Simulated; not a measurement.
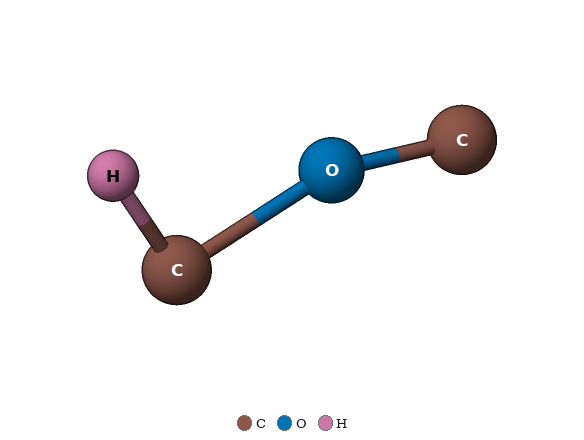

State: charge +1, singlet. Computed geometry: PBE0-D4/def2-TZVP optimisation. No frequency run is at hand to confirm it as a minimum. Method: RKS PBE0-D4/def2-TZVPP.

**Give the HOMO–LUMO gap at this level.**

4.22 eV.

**What is the HOMO energy (Kohn–Sham orbital)?**

−16.23 eV.

The PBE0-D4/def2-TZVPP run behind this (4 atoms in its input) took 1.3 s of wall time on 2 threads of Arm Neoverse V1. The host was shared with other jobs. The program was a development build.
